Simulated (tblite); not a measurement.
**Geometry relaxation, with input and output: C6H12SSi2 (part 1 of 2)**

C6H12SSi2, computed with GFN2-xTB geometry optimisation, gas phase (tblite 0.8.0).

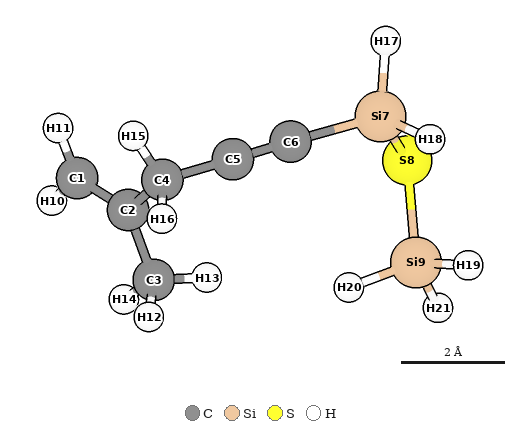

The starting structure (ball-and-stick view, seen at a tilt; atoms are numbered from 1 in the order of the input).

## Input
```
{"job": {"xc": "GFN2-xTB", "basis": "xTB", "kind": "relax"}, "charge": 0, "multiplicity": 1}
C     -3.209700    -1.085000     0.432800
C     -2.250000    -0.168200     0.605300
C     -1.429900    -0.134200     1.887900
C     -1.929500     0.886600    -0.431000
C     -0.622600     0.617200    -1.035900
C      0.444000     0.398400    -1.546300
Si     2.121300     0.033300    -2.288300
S      3.119000    -1.436000    -1.093600
Si     3.527600    -0.123700     0.525200
H     -3.450400    -1.830700     1.192200
H     -3.809500    -1.113300    -0.480400
H     -1.532600     0.848900     2.360600
H     -0.386700    -0.322400     1.689700
H     -1.772600    -0.880000     2.606600
H     -2.704000     0.909400    -1.199200
H     -1.939500     1.870700     0.059400
H      1.965100    -0.515200    -3.650500
H      2.955700     1.247100    -2.375400
H      4.329400     1.029600     0.046900
H      2.265400     0.360000     1.142400
H      4.300600    -0.851000     1.551100
```

The first line tells a small driver script what to run in tblite; the rest is the geometry in Å.

Run on 1 CPU thread, shared host.

Launched with:
```bash
OMP_NUM_THREADS=1 python <driver script> task.json out
```

## The program's output
```
step      E/eV     max force
  0    -697.54146    1.134
  1    -697.58571    2.138
  2    -697.62557    0.853
  3    -697.64120    0.589
  4    -697.65268    0.312
  5    -697.66514    0.254
  6    -697.67291    0.166
  7    -697.67685    0.123
  8    -697.68153    0.135
  9    -697.68414    0.106
 10    -697.68633    0.104
 11    -697.68861    0.111
 12    -697.69150    0.121
 13    -697.69429    0.113
 14    -697.69640    0.102
 15    -697.69793    0.102
 16    -697.69945    0.099
 17    -697.70095    0.084
 18    -697.70221    0.070
 19    -697.70331    0.076
 20    -697.70448    0.107
 21    -697.70582    0.122
 22    -697.70722    0.105
 23    -697.70852    0.082
 24    -697.70976    0.076
 25    -697.71098    0.082
 26    -697.71200    0.072
 27    -697.71265    0.052
 28    -697.71307    0.045
 29    -697.71343    0.046
 30    -697.71380    0.040
 31    -697.71418    0.044
 32    -697.71459    0.047
 33    -697.71500    0.059
 34    -697.71534    0.046
 35    -697.71554    0.032
 36    -697.71554    0.032
 37    -697.71561    0.028
 38    -697.71573    0.101
 39    -697.71582    0.067
 40    -697.71590    0.042
 41    -697.71601    0.021
 42    -697.71609    0.033
 43    -697.71618    0.030
 44    -697.71628    0.026
 45    -697.71638    0.024
 46    -697.71648    0.024
 47    -697.71659    0.032
 48    -697.71672    0.031
 49    -697.71686    0.026
 50    -697.71700    0.025
 51    -697.71713    0.026
 52    -697.71726    0.027
 53    -697.71737    0.029
 54    -697.71746    0.023
 55    -697.71754    0.022
 56    -697.71764    0.033
 57    -697.71776    0.040
 58    -697.71788    0.034
 59    -697.71797    0.023
 60    -697.71803    0.020
 61    -697.71810    0.027
 62    -697.71819    0.034
 63    -697.71827    0.030
 64    -697.71836    0.019
 65    -697.71843    0.021
 66    -697.71852    0.026
 67    -697.71862    0.027
 68    -697.71872    0.023
 69    -697.71882    0.023
 70    -697.71893    0.029
 71    -697.71908    0.046
 72    -697.71923    0.047
 73    -697.71937    0.029
 74    -697.71948    0.019
 75    -697.71959    0.027
 76    -697.71971    0.034
 77    -697.71984    0.036
 78    -697.71995    0.026
 79    -697.72004    0.020
 80    -697.72011    0.020
 81    -697.72018    0.020
 82    -697.72026    0.026
 83    -697.72035    0.027
 84    -697.72044    0.021
 85    -697.72051    0.018
 86    -697.72055    0.016
 87    -697.72059    0.018
 88    -697.72062    0.016
 89    -697.72065    0.015
 90    -697.72069    0.012
 91    -697.72071    0.010
 92    -697.72073    0.009
 93    -697.72076    0.013
 94    -697.72078    0.014
 95    -697.72081    0.013
 96    -697.72084    0.012
 97    -697.72087    0.013
 98    -697.72090    0.014
 99    -697.72094    0.014
100    -697.72097    0.013
101    -697.72100    0.013
102    -697.72103    0.015
103    -697.72107    0.047
104    -697.72111    0.028
105    -697.72116    0.024
106    -697.72123    0.015
107    -697.72126    0.016
108    -697.72134    0.023
109    -697.72140    0.020
110    -697.72144    0.013
111    -697.72146    0.009
112    -697.72148    0.011
113    -697.72151    0.014
114    -697.72154    0.016
115    -697.72156    0.012
116    -697.72159    0.014
117    -697.72161    0.016
118    -697.72164    0.015
119    -697.72167    0.015
120    -697.72170    0.016
121    -697.72173    0.013
122    -697.72176    0.016
123    -697.72179    0.018
124    -697.72183    0.017
125    -697.72188    0.021
126    -697.72195    0.024
127    -697.72204    0.024
128    -697.72212    0.022
129    -697.72218    0.021
130    -697.72225    0.022
131    -697.72233    0.026
132    -697.72244    0.025
133    -697.72253    0.021
134    -697.72259    0.020
135    -697.72265    0.018
136    -697.72272    0.025
137    -697.72279    0.023
138    -697.72286    0.015
139    -697.72290    0.015
140    -697.72295    0.020
141    -697.72300    0.028
142    -697.72308    0.027
143    -697.72313    0.015
144    -697.72317    0.012
145    -697.72320    0.016
146    -697.72326    0.018
147    -697.72333    0.020
148    -697.72340    0.017
149    -697.72345    0.016
150    -697.72349    0.017
151    -697.72355    0.017
152    -697.72363    0.019
153    -697.72371    0.025
154    -697.72383    0.027
155    -697.72397    0.029
156    -697.72412    0.025
157    -697.72424    0.024
158    -697.72432    0.021
159    -697.72439    0.034
160    -697.72448    0.023
161    -697.72459    0.016
162    -697.72465    0.018
163    -697.72472    0.018
164    -697.72479    0.023
165    -697.72487    0.018
166    -697.72491    0.050
167    -697.72494    0.046
168    -697.72498    0.015
169    -697.72504    0.022
170    -697.72506    0.017
171    -697.72509    0.011
172    -697.72512    0.016
173    -697.72515    0.020
174    -697.72520    0.022
175    -697.72524    0.012
176    -697.72527    0.016
177    -697.72532    0.028
178    -697.72542    0.044
179    -697.72558    0.056
180    -697.72580    0.046
181    -697.72603    0.042
182    -697.72619    0.032
183    -697.72629    0.045
184    -697.72641    0.031
185    -697.72654    0.020
186    -697.72672    0.039
187    -697.72686    0.051
188    -697.72712    0.049
189    -697.72730    0.029
190    -697.72742    0.017
191    -697.72750    0.021
192    -697.72757    0.027
193    -697.72762    0.023
194    -697.72765    0.011
195    -697.72767    0.009
196    -697.72770    0.009
197    -697.72772    0.009
198    -697.72774    0.009
199    -697.72775    0.009
200    -697.72777    0.008
201    -697.72779    0.007
202    -697.72780    0.009
203    -697.72782    0.008
204    -697.72783    0.006
205    -697.72783    0.005
206    -697.72784    0.007
207    -697.72785    0.008
208    -697.72786    0.007
209    -697.72786    0.006
210    -697.72787    0.004
211    -697.72787    0.004
212    -697.72788    0.007
213    -697.72788    0.009
214    -697.72789    0.009
215    -697.72790    0.008
216    -697.72791    0.007
217    -697.72792    0.007
218    -697.72793    0.010
219    -697.72794    0.009
220    -697.72795    0.007
221    -697.72796    0.007
222    -697.72797    0.007
223    -697.72798    0.011
224    -697.72800    0.011
225    -697.72801    0.008
226    -697.72803    0.008
227    -697.72804    0.008
228    -697.72805    0.010
229    -697.72807    0.016
230    -697.72808    0.021
231    -697.72810    0.013
232    -697.72811    0.011
233    -697.72813    0.010
234    -697.72814    0.007
235    -697.72816    0.009
236    -697.72817    0.011
237    -697.72819    0.012
238    -697.72820    0.013
239    -697.72823    0.012
240    -697.72825    0.010
241    -697.72828    0.008
242    -697.72830    0.010
243    -697.72832    0.011
244    -697.72835    0.017
245    -697.72838    0.019
246    -697.72842    0.015
247    -697.72845    0.011
248    -697.72846    0.008
249    -697.72847    0.009
250    -697.72849    0.012
251    -697.72851    0.013
252    -697.72853    0.010
253    -697.72855    0.009
254    -697.72856    0.008
255    -697.72858    0.011
256    -697.72860    0.010
257    -697.72861    0.011
258    -697.72863    0.010
259    -697.72864    0.008
260    -697.72866    0.008
261    -697.72867    0.009
262    -697.72869    0.008
263    -697.72870    0.007
264    -697.72871    0.011
265    -697.72873    0.013
266    -697.72875    0.012
267    -697.72877    0.011
268    -697.72879    0.012
269    -697.72881    0.010
270    -697.72883    0.010
271    -697.72885    0.013
272    -697.72887    0.014
273    -697.72889    0.012
274    -697.72891    0.013
275    -697.72893    0.008
276    -697.72895    0.009
277    -697.72896    0.010
278    -697.72898    0.016
279    -697.72900    0.016
280    -697.72901    0.011
281    -697.72903    0.008
282    -697.72904    0.009
283    -697.72905    0.011
284    -697.72907    0.012
285    -697.72909    0.012
286    -697.72911    0.013
287    -697.72912    0.011
288    -697.72913    0.008
289    -697.72914    0.010
290    -697.72916    0.013
291    -697.72917    0.012
292    -697.72919    0.008
293    -697.72919    0.023
294    -697.72920    0.011
295    -697.72921    0.008
296    -697.72922    0.008
297    -697.72923    0.007
298    -697.72924    0.007
299    -697.72925    0.006
300    -697.72926    0.007
301    -697.72927    0.009
302    -697.72928    0.009
303    -697.72929    0.007
304    -697.72930    0.007
305    -697.72930    0.004
306    -697.72930    0.005
307    -697.72931    0.006
308    -697.72931    0.007
309    -697.72932    0.007
310    -697.72932    0.007
311    -697.72933    0.006
312    -697.72933    0.007
313    -697.72934    0.005
314    -697.72934    0.006
315    -697.72935    0.006
316    -697.72936    0.005
317    -697.72936    0.006
318    -697.72937    0.006
319    -697.72938    0.007
320    -697.72938    0.007
321    -697.72939    0.006
322    -697.72940    0.007
323    -697.72940    0.007
324    -697.72941    0.005
325    -697.72942    0.005
326    -697.72942    0.005
327    -697.72942    0.005
328    -697.72943    0.005
329    -697.72943    0.004
330    -697.72943    0.005
331    -697.72944    0.005
332    -697.72944    0.003
```

## Trajectory as extended XYZ (Å, eV, eV/Å), 12 frames, from step=0 to step=332
```
21
Properties=species:S:1:pos:R:3:forces:R:3 step=0 energy=-697.54146
C    -3.2097   -1.0850    0.4328    0.2770   0.4790  -0.1420
C    -2.2500   -0.1682    0.6053   -0.3960  -0.8730   0.6060
C    -1.4299   -0.1342    1.8879   -0.6750   0.2230  -0.2420
C    -1.9295    0.8866   -0.4310    0.2490  -0.1610   0.2070
C    -0.6226    0.6172   -1.0359   -0.8230   0.3230   0.3360
C     0.4440    0.3984   -1.5463    0.9330  -0.1580  -0.3440
Si    2.1213    0.0333   -2.2883   -0.7870   0.4460  -0.6820
S     3.1190   -1.4360   -1.0936    0.1140  -0.1450   0.1020
Si    3.5276   -0.1237    0.5252    0.2630   0.4330   0.9060
H    -3.4504   -1.8307    1.1922    0.1680   0.3600  -0.3650
H    -3.8095   -1.1133   -0.4804    0.2630  -0.0270   0.4220
H    -1.5326    0.8489    2.3606    0.1190  -0.1150  -0.1140
H    -0.3867   -0.3224    1.6897    0.3120   0.0510  -0.1690
H    -1.7726   -0.8800    2.6066   -0.0580   0.0330  -0.2050
H    -2.7040    0.9094   -1.1992    0.0630  -0.1290  -0.1310
H    -1.9395    1.8707    0.0594    0.2500  -0.0960  -0.1030
H     1.9651   -0.5152   -3.6505    0.0380  -0.0410   0.4050
H     2.9557    1.2471   -2.3754   -0.1570  -0.1660   0.1470
H     4.3294    1.0296    0.0469   -0.2710  -0.3380   0.0700
H     2.2654    0.3600    1.1424    0.3400  -0.1500  -0.2940
H     4.3006   -0.8510    1.5511   -0.2230   0.0510  -0.4100
21
Properties=species:S:1:pos:R:3:forces:R:3 step=30 energy=-697.71380
C    -3.2005   -1.0716    0.4198   -0.0130  -0.0210  -0.0110
C    -2.2473   -0.1783    0.6196   -0.0080   0.0010   0.0130
C    -1.4092   -0.1267    1.8582   -0.0210   0.0030  -0.0140
C    -1.9315    0.8768   -0.4141   -0.0050   0.0220  -0.0040
C    -0.6507    0.6249   -1.0439    0.0020   0.0130  -0.0170
C     0.4080    0.4105   -1.5822   -0.0290   0.0230   0.0000
Si    2.0345    0.0583   -2.3665   -0.0150  -0.0280   0.0240
S     3.1303   -1.2850   -1.0671    0.0090   0.0180   0.0180
Si    3.5639   -0.0920    0.6492    0.0010  -0.0210  -0.0090
H    -3.4390   -1.8244    1.1516    0.0180  -0.0050   0.0050
H    -3.7812   -1.0920   -0.4876   -0.0110  -0.0010   0.0170
H    -1.4977    0.8496    2.3351    0.0020  -0.0040   0.0130
H    -0.3609   -0.2789    1.6046    0.0310  -0.0020  -0.0200
H    -1.7127   -0.8927    2.5661    0.0020  -0.0090   0.0080
H    -2.7058    0.8908   -1.1855    0.0090  -0.0100  -0.0280
H    -1.9047    1.8628    0.0618    0.0350   0.0090   0.0010
H     1.9232   -0.6996   -3.6016   -0.0250  -0.0120  -0.0070
H     2.7972    1.2966   -2.4947    0.0180   0.0250   0.0020
H     4.3666    1.0506    0.2245   -0.0020  -0.0130   0.0180
H     2.3172    0.3754    1.2483    0.0110  -0.0200  -0.0160
H     4.2914   -1.0136    1.5041   -0.0060   0.0330   0.0070
21
Properties=species:S:1:pos:R:3:forces:R:3 step=60 energy=-697.71803
C    -3.1973   -1.0698    0.4210    0.0070   0.0040   0.0030
C    -2.2472   -0.1702    0.6089    0.0110  -0.0100   0.0030
C    -1.3784   -0.1345    1.8267    0.0080   0.0010   0.0080
C    -1.9459    0.8966   -0.4182    0.0010  -0.0040  -0.0010
C    -0.6624    0.6487   -1.0440   -0.0010   0.0120  -0.0070
C     0.4055    0.4341   -1.5630    0.0040  -0.0140  -0.0060
Si    2.0233    0.0458   -2.3491    0.0060   0.0060  -0.0070
S     3.1510   -1.2840   -1.0616   -0.0080   0.0060   0.0170
Si    3.5550   -0.0942    0.6634   -0.0070   0.0050   0.0050
H    -3.4045   -1.8329    1.1519   -0.0030   0.0010   0.0000
H    -3.8059   -1.0867   -0.4676    0.0000   0.0090   0.0020
H    -1.4736    0.8257    2.3344   -0.0070   0.0020   0.0060
H    -0.3332   -0.2553    1.5415    0.0000  -0.0070  -0.0110
H    -1.6462   -0.9258    2.5212    0.0040  -0.0030  -0.0010
H    -2.7178    0.9091   -1.1920   -0.0010   0.0000  -0.0040
H    -1.9181    1.8800    0.0633    0.0010  -0.0020  -0.0010
H     1.8683   -0.7341   -3.5669    0.0000   0.0020   0.0040
H     2.8011    1.2735   -2.5052   -0.0070  -0.0010  -0.0090
H     4.3511    1.0613    0.2622   -0.0050  -0.0120   0.0040
H     2.2869    0.3504    1.2320    0.0040  -0.0030   0.0050
H     4.2793   -0.9965    1.5406   -0.0070   0.0070  -0.0100
```

Run time: the GFN2-xTB geometry optimisation behind this (21 atoms in its input) took 3.5 s (wall time) on one thread of Arm Neoverse V1. The machine was shared with other jobs, which can slow a run.
